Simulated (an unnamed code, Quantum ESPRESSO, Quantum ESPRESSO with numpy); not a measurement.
# Quantum ESPRESSO and the unnamed code on the carriers of GeCl2 (invented, CdI2 type), part 3 of 4

Wanted: the same band-edge quantities of GeCl2 (invented, CdI2 type) from two programs at one cell.

Quantum ESPRESSO 7.5 and the unnamed code; DFT PBEsol, scalar-relativistic, plane waves, GBRV ultrasoft pseudopotentials (the session's first sound run).

So far. Step 2 (Ground state, Quantum ESPRESSO): At this level the gap is 2.34 eV on the k-mesh of the self-consistent run, which can miss the band edges. Step 4 (Effective masses, Quantum ESPRESSO): The refined gap is 2.342 eV, within a few meV of the value on the ground-state mesh.

## (5) Transport from the interpolated bands, Quantum ESPRESSO

Boltzmann transport with one relaxation time: doping only moves the chemical potential, and τ drops out of the Seebeck and Hall coefficients.

This step: DFT PBEsol, scalar-relativistic, plane waves, GBRV ultrasoft pseudopotentials (Quantum ESPRESSO with numpy post-processing).

Numbers from this step:

| Quantity | Value |
| --- | --- |
| hole density-of-states mass at 300 K | 2.48 m_e, all valleys |
| electron density-of-states mass at 300 K | 0.725 m_e, all valleys; rough where light |
| gap used | 2.342 eV |

Mean of the diagonal. Table of Seebeck coefficient by n-type doping:

```
n-type doping (cm^-3)  300 K (μV/K)  600 K (μV/K)  900 K (μV/K)
               1.0e17          -647          -737          -784
               1.0e18          -449          -538          -586
               3.0e18          -356          -444          -491
               1.0e19          -256          -341          -388
               3.0e19          -171          -250          -294
               1.0e20         -93.7          -155          -195
               3.0e20         -40.4         -78.9          -112
               1.0e21           -14         -32.5         -64.2
```

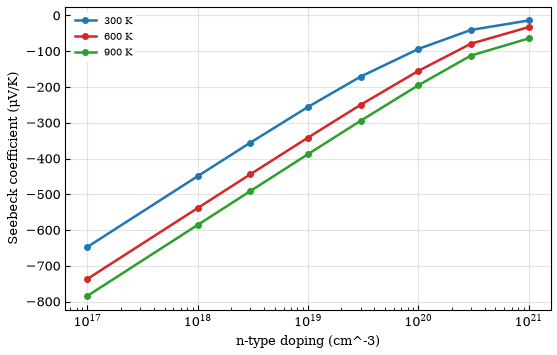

Seebeck coefficient against n-type doping.

Mean of the diagonal. The Seebeck coefficient by p-type doping:

```
p-type doping (cm^-3)  300 K (μV/K)  600 K (μV/K)  900 K (μV/K)
               1.0e17           825           984          1039
               1.0e18           627           786           841
               3.0e18           533           691           746
               1.0e19           430           587           642
               3.0e19           338           494           548
               1.0e20           245           392           445
               3.0e20           177           304           352
               1.0e21           136           217           252
```

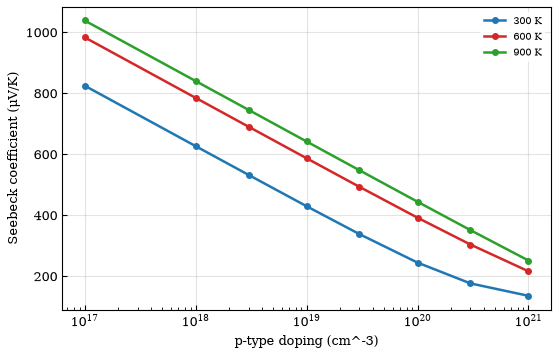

Seebeck coefficient against p-type doping.

Settings: bands on 18×18×8 points, 1514 star functions (5 a point), sums on 90×90×50; no shift of the gap.

## (6) Deformation potentials, Quantum ESPRESSO

Levels of different cells share no zero. Differences between bands need none; single edges are taken against the potential at the nuclei and a deep semicore band.

This step gave:

| Property | Result |
| --- | --- |
| modulus for uniform scaling (Voigt) | 13.2 GPa |
| conduction volume potential | -1.62 eV, from the deepest semicore band |
| valence volume potential | 0.24 eV, from the deepest semicore band |
| longitudinal constants | 41.7, 41.7, 4.4 GPa, along x, y and z of the run's Cartesian frame, ions relaxed |
| effective acoustic potentials | 1.95, 1.07 eV, electrons and holes, as the scattering model takes them: the volume part, with a shear part where a uniaxial potential or b and d were obtained; below cubic symmetry the r.m.s. over the strain directions that were run, each counted once |
| bulk modulus | 4.1 GPa |
| volume deformation potential of the gap | -1.86 eV, dE_gap/dlnV |
| pressure coefficient of the gap | -261.6 meV/GPa |

Central differences at +-0.01; hydro per unit volume strain; mean over a degenerate set; potential at the nuclei: smooth potential under a Gaussian of 0.2 Å, mean over atoms; neither reference gives absolute potentials. Deformation, by row:

```
strain        band  point  kx (Å⁻¹)  ky (Å⁻¹)  kz (Å⁻¹)  dE/d(strain), from the electrostatic potential at the nuclei (eV)  the same from the deepest semicore band (eV)  lowest branch less the mean (eV)  highest branch less the mean (eV)
 hydro  conduction      A         0         0    -0.504                                                             -2.678                                         -1.62                                 -                                  -
 hydro     valence      H     0.544    -0.942    -0.504                                                             -0.818                                          0.24                                 -                                  -
    xx  conduction      A         0         0    -0.504                                                             -4.176                                        -2.731                                 -                                  -
    xx     valence      H     0.544    -0.942    -0.504                                                             -0.464                                          0.98                                 -                                  -
    zz  conduction      A         0         0    -0.504                                                              0.252                                         0.402                                 -                                  -
    zz     valence      H     0.544    -0.942    -0.504                                                             -1.294                                        -1.144                                 -                                  -
```

One per cent more volume, by uniform scaling, moves the gap of 2.34 eV by -19 meV.

## (7) Zone-centre phonons and dielectric response, Quantum ESPRESSO

The response to fields and displacements at Γ gives ε∞, the Born charges and the optical modes.

This step: DFT PBEsol, scalar-relativistic, plane waves, GBRV ultrasoft pseudopotentials (Quantum ESPRESSO 7.5).

File ph.in:

```
phonons
&INPUTPH
  prefix = 'x'
  outdir = './tmp'
  fildyn = 'g.dyn'
  tr2_ph = 1.0d-16
  epsil  = .true.
/
0.000000000 0.000000000 0.000000000
```

File scf.in:

```
&CONTROL
  calculation = 'scf'
  prefix      = 'x'
  outdir      = './tmp'
  pseudo_dir  = './pseudo'
  tprnfor     = .true.
  tstress     = .true.
/
&SYSTEM
  ibrav       = 0
  nat         = 3
  ntyp        = 2
  ecutwfc     = 45.0
  ecutrho     = 270.0
  occupations = 'fixed'
  nbnd        = 16
/
&ELECTRONS
  conv_thr         = 1.0d-12
  mixing_beta      = 0.7
  electron_maxstep = 100
/
ATOMIC_SPECIES
 Ge     72.6300  Ge.upf
 Cl     35.4500  Cl.upf
CELL_PARAMETERS angstrom
     3.851353676    0.000000000    0.000000000
    -1.925676838    3.335370122    0.000000000
     0.000000000    0.000000000    6.236632778
ATOMIC_POSITIONS crystal
 Ge     0.000000000   0.000000000   0.000000000
 Cl     0.333333333   0.666666667   0.235286238
 Cl     0.666666667   0.333333333   0.764713762
K_POINTS automatic
 9 9 4 0 0 0
```

The run is started by

```bash
$ OMP_NUM_THREADS=1 mpirun -n 4 ph.x -nk 4 -in ph.in > ph.out
```

The program printed:

```text
[banner, memory and clock lines left out]
Program PHONON v.7.5

     ./tmp/x.save/

     IMPORTANT: XC functional enforced from input :
     Exchange-correlation= PBESOL
                           (   1   4  10   8   0   0   0)
     Any further DFT definition will be discarded
     Please, verify this is what you really want

     G-vector sticks info

     negative rho (up, down):  2.997E-02 0.000E+00
     Reading collected, re-writing distributed wavefunctions in ./tmp/

     Number and degeneracy of irreps per q-point
       N         xq(1)         xq(2)         xq(3)   N irreps
       1   0.000000000   0.000000000   0.000000000       6
        1   2   1   1   2   2

     Calculation of q =    0.0000000   0.0000000   0.0000000

     phonons

     bravais-lattice index     =            0
     lattice parameter (alat)  =       7.2780  a.u.
     unit-cell volume          =     540.6351 (a.u.)^3
     number of atoms/cell      =            3
     number of atomic types    =            2
     kinetic-energy cut-off    =      45.0000  Ry
     charge density cut-off    =     270.0000  Ry
     convergence threshold     =      1.0E-16
     beta                      =       0.7000
     number of iterations used =            4
     Exchange-correlation= PBESOL
                           (   1   4  10   8   0   0   0)

     celldm(1)=    7.27800  celldm(2)=    0.00000  celldm(3)=    0.00000
     celldm(4)=    0.00000  celldm(5)=    0.00000  celldm(6)=    0.00000

     crystal axes: (cart. coord. in units of alat)
               a(1) = (  1.0000  0.0000  0.0000 )
               a(2) = ( -0.5000  0.8660  0.0000 )
               a(3) = (  0.0000  0.0000  1.6193 )

     reciprocal axes: (cart. coord. in units 2 pi/alat)
               b(1) = (  1.0000  0.5774 -0.0000 )
               b(2) = (  0.0000  1.1547  0.0000 )
               b(3) = (  0.0000 -0.0000  0.6175 )

     Atoms inside the unit cell:

     Cartesian axes

     site n.  atom      mass           positions (alat units)
        1  Ge     72.6300   tau(    1) = (    0.00000    0.00000    0.00000  )
        2  Cl     35.4500   tau(    2) = (   -0.00000    0.57735    0.38101  )
        3  Cl     35.4500   tau(    3) = (    0.50000    0.28868    1.23833  )

     Computing dynamical matrix for
                    q = (   0.0000000   0.0000000   0.0000000 )

     13 Sym.Ops. (with q -> -q+G )

     G cutoff =  362.2668  (  40411 G-vectors)     FFT grid: ( 40, 40, 64)
     G cutoff =  241.5112  (  21951 G-vectors)  smooth grid: ( 32, 32, 54)
     number of k points=    43
                       cart. coord. in units 2pi/alat
        k(    1) = (   0.0000000   0.0000000   0.0000000), wk =   0.0061728
        k(    2) = (   0.0000000   0.0000000   0.1543843), wk =   0.0123457
        k(    3) = (   0.0000000   0.0000000  -0.3087687), wk =   0.0061728
        k(    4) = (   0.0000000   0.1283001   0.0000000), wk =   0.0370370
        k(    5) = (   0.0000000   0.1283001   0.1543843), wk =   0.0370370
        k(    6) = (   0.0000000   0.1283001  -0.3087687), wk =   0.0370370
        k(    7) = (   0.0000000   0.2566001   0.0000000), wk =   0.0370370
        k(    8) = (   0.0000000   0.2566001   0.1543843), wk =   0.0370370
        k(    9) = (   0.0000000   0.2566001  -0.3087687), wk =   0.0370370
        k(   10) = (   0.0000000   0.3849002   0.0000000), wk =   0.0370370
        k(   11) = (   0.0000000   0.3849002   0.1543843), wk =   0.0370370
        k(   12) = (   0.0000000   0.3849002  -0.3087687), wk =   0.0370370
        k(   13) = (   0.0000000   0.5132002   0.0000000), wk =   0.0370370
        k(   14) = (   0.0000000   0.5132002   0.1543843), wk =   0.0370370
        k(   15) = (   0.0000000   0.5132002  -0.3087687), wk =   0.0370370
        k(   16) = (   0.1111111   0.1924501   0.0000000), wk =   0.0370370
[...]
k(   36) = (   0.3333333   0.5773503  -0.3087687), wk =   0.0123457
        k(   37) = (   0.0000000   0.1283001  -0.1543843), wk =   0.0370370
        k(   38) = (   0.0000000   0.2566001  -0.1543843), wk =   0.0370370
        k(   39) = (   0.0000000   0.3849002  -0.1543843), wk =   0.0370370
        k(   40) = (   0.0000000   0.5132002  -0.1543843), wk =   0.0370370
        k(   41) = (  -0.1111111   0.3207501  -0.1543843), wk =   0.0740741
        k(   42) = (  -0.1111111   0.4490502  -0.1543843), wk =   0.0740741
        k(   43) = (  -0.2222222   0.5132002  -0.1543843), wk =   0.0740741

     PseudoPot. # 1 for Ge read from file:
     ./pseudo/Ge.upf
     Pseudo is Ultrasoft + core correction, Zval = 14.0
     Using radial grid of  873 points,  6 beta functions with:
                l(1) =   0
                l(2) =   0
                l(3) =   1
                l(4) =   1
                l(5) =   2
                l(6) =   2
     Q(r) pseudized with  8 coefficients,  rinner =    1.400   1.400   1.400
                                                       1.400   1.400

     PseudoPot. # 2 for Cl read from file:
     ./pseudo/Cl.upf
     Pseudo is Ultrasoft + core correction, Zval =  7.0
     Using radial grid of  909 points,  6 beta functions with:
                l(1) =   0
                l(2) =   0
                l(3) =   1
                l(4) =   1
                l(5) =   2
                l(6) =   2
     Q(r) pseudized with  8 coefficients,  rinner =    1.300   1.300   1.300
                                                       1.300   1.300

     Mode symmetry, D_3d (-3m)  point group:

     Electric field:
     Dielectric constant
     Born effective charges as d Force / d E

     Atomic displacements:
     There are    6 irreducible representations

     Representation     1      1 modes -  To be done

     Representation     2      2 modes -  To be done

     Representation     3      1 modes -  To be done

     Representation     4      1 modes -  To be done

     Representation     5      2 modes -  To be done

     Representation     6      2 modes -  To be done

     Alpha used in Ewald sum =   2.6000

     negative rho (up, down):  2.997E-02 0.000E+00

     Electric Fields Calculation

      thresh= 1.000E-02 alpha_mix =  0.700 |ddv_scf|^2 =  4.499E-06

      thresh= 2.121E-04 alpha_mix =  0.700 |ddv_scf|^2 =  1.190E-05

      thresh= 3.450E-04 alpha_mix =  0.700 |ddv_scf|^2 =  2.111E-08

      thresh= 1.453E-05 alpha_mix =  0.700 |ddv_scf|^2 =  1.069E-09

      thresh= 3.270E-06 alpha_mix =  0.700 |ddv_scf|^2 =  3.770E-11

      thresh= 6.140E-07 alpha_mix =  0.700 |ddv_scf|^2 =  1.826E-12

      thresh= 1.351E-07 alpha_mix =  0.700 |ddv_scf|^2 =  2.075E-13

      thresh= 4.556E-08 alpha_mix =  0.700 |ddv_scf|^2 =  4.976E-15

      thresh= 7.054E-09 alpha_mix =  0.700 |ddv_scf|^2 =  1.671E-16

      thresh= 1.293E-09 alpha_mix =  0.700 |ddv_scf|^2 =  2.634E-18

     End of electric fields calculation

          Dielectric constant in cartesian axis

          (       5.216343472       0.000000000       0.000000000 )
          (      -0.000000000       5.216343473       0.000000000 )
          (       0.000000000       0.000000000       3.133806828 )

          Effective charges (d Force / dE) in cartesian axis without acoustic sum rule applied (asr)

           atom    1  Ge    Mean Z*:        3.29655
      Ex  (        4.25683       -0.00000        0.00000 )
      Ey  (       -0.00000        4.25683        0.00000 )
      Ez  (        0.00000       -0.00000        1.37598 )
           atom    2  Cl    Mean Z*:       -1.64472
      Ex  (       -2.12485       -0.00000        0.00000 )
      Ey  (       -0.00000       -2.12485        0.00000 )
      Ez  (        0.00000        0.00000       -0.68447 )
           atom    3  Cl    Mean Z*:       -1.64472
      Ex  (       -2.12485       -0.00000        0.00000 )
      Ey  (        0.00000       -2.12485       -0.00000 )
      Ez  (       -0.00000       -0.00000       -0.68447 )

          Effective charges Sum: Mean:        0.00710
              0.00714       -0.00000        0.00000
             -0.00000        0.00714       -0.00000
              0.00000        0.00000        0.00703

          Effective charges (d Force / dE) in cartesian axis with asr applied:
           atom    1  Ge    Mean Z*:        3.29418
      E*x (        4.25445       -0.00000        0.00000 )
      E*y (       -0.00000        4.25445        0.00000 )
      E*z (        0.00000       -0.00000        1.37363 )
           atom    2  Cl    Mean Z*:       -1.64709
      E*x (       -2.12723        0.00000       -0.00000 )
      E*y (       -0.00000       -2.12723        0.00000 )
      E*z (        0.00000        0.00000       -0.68682 )
           atom    3  Cl    Mean Z*:       -1.64709
      E*x (       -2.12723       -0.00000       -0.00000 )
      E*y (        0.00000       -2.12723       -0.00000 )
      E*z (       -0.00000       -0.00000       -0.68682 )

     Representation #   1 mode #   1

     Self-consistent Calculation

      thresh= 1.000E-02 alpha_mix =  0.700 |ddv_scf|^2 =  1.981E-05

      thresh= 4.451E-04 alpha_mix =  0.700 |ddv_scf|^2 =  2.599E-05

      thresh= 5.098E-04 alpha_mix =  0.700 |ddv_scf|^2 =  6.955E-08

      thresh= 2.637E-05 alpha_mix =  0.700 |ddv_scf|^2 =  7.028E-10

      thresh= 2.651E-06 alpha_mix =  0.700 |ddv_scf|^2 =  3.761E-11

      thresh= 6.133E-07 alpha_mix =  0.700 |ddv_scf|^2 =  2.262E-13

[...]
End of self-consistent calculation

     Convergence has been achieved

     Representation #   2 modes #   2   3

     Self-consistent Calculation

[...]
End of self-consistent calculation

     Convergence has been achieved

     Representation #   3 mode #   4

     Self-consistent Calculation

[...]
End of self-consistent calculation

     Convergence has been achieved

     Representation #   4 mode #   5

     Self-consistent Calculation

[...]
End of self-consistent calculation

     Convergence has been achieved

     Representation #   5 modes #   6   7

     Self-consistent Calculation

[...]
End of self-consistent calculation

     Convergence has been achieved

     Representation #   6 modes #   8   9

     Self-consistent Calculation

      thresh= 1.000E-02 alpha_mix =  0.700 |ddv_scf|^2 =  3.701E-06

      thresh= 1.924E-04 alpha_mix =  0.700 |ddv_scf|^2 =  3.848E-07

      thresh= 6.204E-05 alpha_mix =  0.700 |ddv_scf|^2 =  4.738E-09

      thresh= 6.884E-06 alpha_mix =  0.700 |ddv_scf|^2 =  4.390E-10

      thresh= 2.095E-06 alpha_mix =  0.700 |ddv_scf|^2 =  2.704E-12

      thresh= 1.644E-07 alpha_mix =  0.700 |ddv_scf|^2 =  6.537E-14

      thresh= 2.557E-08 alpha_mix =  0.700 |ddv_scf|^2 =  1.453E-15

      thresh= 3.811E-09 alpha_mix =  0.700 |ddv_scf|^2 =  1.102E-17

     End of self-consistent calculation

     Convergence has been achieved

     Number of q in the star =    1
     List of q in the star:
          1   0.000000000   0.000000000   0.000000000

          Dielectric constant in cartesian axis

          (       5.216343472       0.000000000       0.000000000 )
          (      -0.000000000       5.216343473       0.000000000 )
          (       0.000000000       0.000000000       3.133806828 )

          Effective charges (d Force / dE) in cartesian axis without acoustic sum rule applied (asr)

           atom    1  Ge    Mean Z*:        3.29655
      Ex  (        4.25683       -0.00000        0.00000 )
      Ey  (       -0.00000        4.25683        0.00000 )
      Ez  (        0.00000       -0.00000        1.37598 )
           atom    2  Cl    Mean Z*:       -1.64472
      Ex  (       -2.12485       -0.00000        0.00000 )
      Ey  (       -0.00000       -2.12485        0.00000 )
      Ez  (        0.00000        0.00000       -0.68447 )
           atom    3  Cl    Mean Z*:       -1.64472
      Ex  (       -2.12485       -0.00000        0.00000 )
      Ey  (        0.00000       -2.12485       -0.00000 )
      Ez  (       -0.00000       -0.00000       -0.68447 )

          Effective charges Sum: Mean:        0.00710
              0.00714       -0.00000        0.00000
             -0.00000        0.00714       -0.00000
              0.00000        0.00000        0.00703

          Effective charges (d Force / dE) in cartesian axis with asr applied:
           atom    1  Ge    Mean Z*:        3.29418
      E*x (        4.25445       -0.00000        0.00000 )
      E*y (       -0.00000        4.25445        0.00000 )
      E*z (        0.00000       -0.00000        1.37363 )
           atom    2  Cl    Mean Z*:       -1.64709
      E*x (       -2.12723        0.00000       -0.00000 )
      E*y (       -0.00000       -2.12723        0.00000 )
      E*z (        0.00000        0.00000       -0.68682 )
           atom    3  Cl    Mean Z*:       -1.64709
      E*x (       -2.12723       -0.00000       -0.00000 )
      E*y (        0.00000       -2.12723       -0.00000 )
      E*z (       -0.00000       -0.00000       -0.68682 )

     Diagonalizing the dynamical matrix

     q = (    0.000000000   0.000000000   0.000000000 )

 **************************************************************************
     freq (    1) =      -0.717985 [THz] =     -23.949413 [cm-1]
     freq (    2) =      -0.717985 [THz] =     -23.949413 [cm-1]
     freq (    3) =      -0.650625 [THz] =     -21.702513 [cm-1]
     freq (    4) =       1.473937 [THz] =      49.165248 [cm-1]
     freq (    5) =       1.473937 [THz] =      49.165248 [cm-1]
     freq (    6) =       4.777484 [THz] =     159.359704 [cm-1]
     freq (    7) =       4.777484 [THz] =     159.359704 [cm-1]
     freq (    8) =       5.927286 [THz] =     197.712964 [cm-1]
     freq (    9) =       7.115754 [THz] =     237.356012 [cm-1]
 **************************************************************************

     Mode symmetry, D_3d (-3m)  point group:

     freq (   1-   2) =        -23.9  [cm-1]   --> E_u  L_3'       I
     freq (   3-   3) =        -21.7  [cm-1]   --> A_2u L_2'       I
     freq (   4-   5) =         49.2  [cm-1]   --> E_u  L_3'       I
     freq (   6-   7) =        159.4  [cm-1]   --> E_g  L_3        R
     freq (   8-   8) =        197.7  [cm-1]   --> A_1g L_1        R
     freq (   9-   9) =        237.4  [cm-1]   --> A_2u L_2'       I
```

Hardware: 4 MPI ranks of Arm Neoverse V1, shared host.

ε∞:

```
5.22 0.00 0.00
0.00 5.22 0.00
0.00 0.00 3.13
```

Born charge (rows field, columns displacement), before the sum rule (e), principal values of the symmetric part by kind of site:

```
atom  atoms with these values    low  middle   high   mean
 Ge1                        1   1.38    4.26   4.26   3.30
 Cl2                        2  -2.12   -2.12  -0.68  -1.64
```

In full for Ge1:

```
4.26 0.00 0.00
0.00 4.26 0.00
0.00 0.00 1.38
```

(Part 3 of 4 ends here.)

[Launcher and loader lines and one remark on files are left out of these logs.]

[Logs are printed without paths, hosts, clocks, repeated set-up lines and the standing remarks that a program may print on its own settings, such as how far it seeks lower states.]

[Hosts, paths, dates, database ids (printed as entryN), source tags and the programs' standing remarks are cut or masked in the printed files.]
